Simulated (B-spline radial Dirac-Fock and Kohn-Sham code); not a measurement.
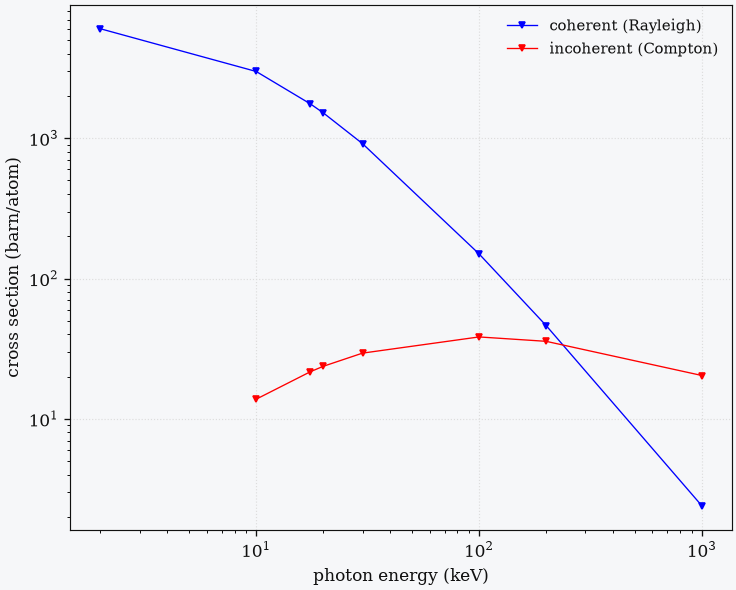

Coherent and incoherent photon scattering cross sections against photon energy, computed at the marked points and joined by straight lines. It refers to bohrium in charge state +9 (Bh⁹⁺), configuration [Rn] 5f12. Computed with a B-spline radial atomic code: Thomson × f² and Klein–Nishina × S on Dirac–Fock densities, without anomalous dispersion.

Coherent scattering falls from 6030 b at 2.00 keV to 2.40 b at 1.00 MeV. Incoherent scattering is largest at 100 keV among the points computed (38.3 b), and it overtakes the coherent part between 200 keV and 1.00 MeV.
